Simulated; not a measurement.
```json
{"atom": "Cl", "x (Å)": "0.7366", "y (Å)": "-1.2117", "z (Å)": "-0.3206"}
{"atom": "Ge", "x (Å)": "-1.2141", "y (Å)": "0.2338", "z (Å)": "0.3921"}
{"atom": "H", "x (Å)": "1.6968", "y (Å)": "-0.8550", "z (Å)": "0.4826"}
{"atom": "H", "x (Å)": "-1.9611", "y (Å)": "-0.5541", "z (Å)": "-0.7829"}
```

Geometry: B3LYP/6-31G*.

The calculation used isolated molecule in a Gaussian basis; Kohn-Sham density functional theory, functional PBE0.

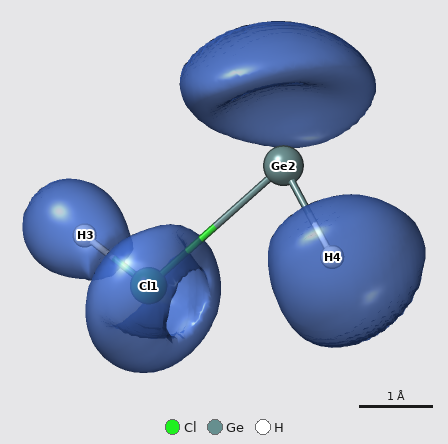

ClGeH2 (charge +1). Isosurface of the ELF at 0.85 (blue), seen at a tilt. Only the valence region is drawn (cores and ρ < 0.01 e/Å³ removed).

Q: Identify the bonds, lone pairs and shells in this picture.

A: The ELF exceeds this value in two regions around hydrogen nuclei, one lobe on Ge, pointing away from the bonds (lone pairs) and one region wrapped around Cl (its valence shell).

Values along some short contacts:
Ge–Cl (2.53 Å): the ELF peaks at about 0.90 in the valence shell of Cl, 0.8 Å from its nucleus, and is about 0.50 at the midpoint. Cl–H (1.30 Å): the ELF climbs to about 1 towards the hydrogen, as it does in any bond to H (a covalent bond by its length).

Run time: the run behind this (4 atoms in its input) needed 7.8 s of wall time on one thread of Intel Xeon at 2.5 GHz (Skylake/Cascade Lake). The command was `dft run input.yaml --threads 1 --pin off --max-ram 2610MiB --events-out events.jsonl --progress --plain --runs-dir runs`. The host was shared with other jobs. The program was a development build.
